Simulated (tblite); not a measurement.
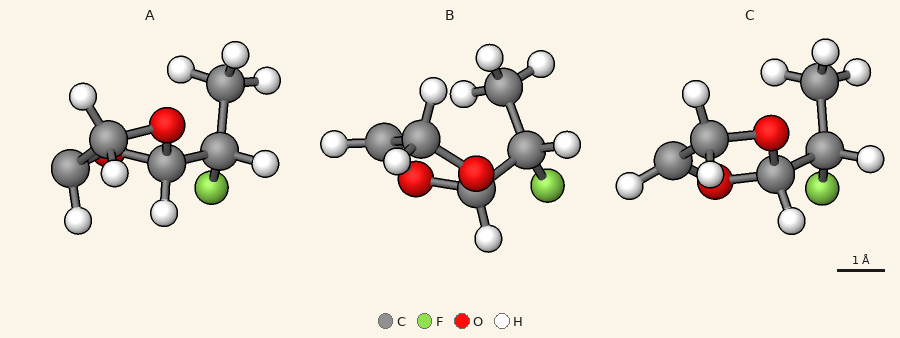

3 geometries from one relaxation of C5H8FO2 (multiplicity 2), in shuffled order. The picture is a ball-and-stick view, seen from a free direction.

Level of theory: tblite 0.8.0, GFN2-xTB geometry optimisation, gas phase. 

Put them in the order of the run, from the start to the converged end.

Answer. A, C, B. They are steps 0, 28, 117, at +34.0 kcal/mol, +2.92 kcal/mol relative to the last. The largest move after the best rigid fit is that of an H atom, 1.91 Å. By element the largest moves are H 1.91 Å, O 1.07 Å, F 0.80 Å, C 0.66 Å. Among the contacts that change: C–C 1.495 → 1.553 Å, C–H 1.126 → 1.072 Å, C–O 1.417 → 1.369 Å, C–C 1.534 → 1.490 Å. Bond angles that change, for instance: C–C–H 106.7° → 125.5°, O–C–H 103.6° → 115.2°, O–C–C 98.6° → 108.7°. Among other motions, torsion angles change about C–C by about 30°. After 117 geometry steps the energy has fallen by 34.0 kcal/mol. The run took 0.69 s on 1 thread of Arm Neoverse V1, with other jobs on the host.
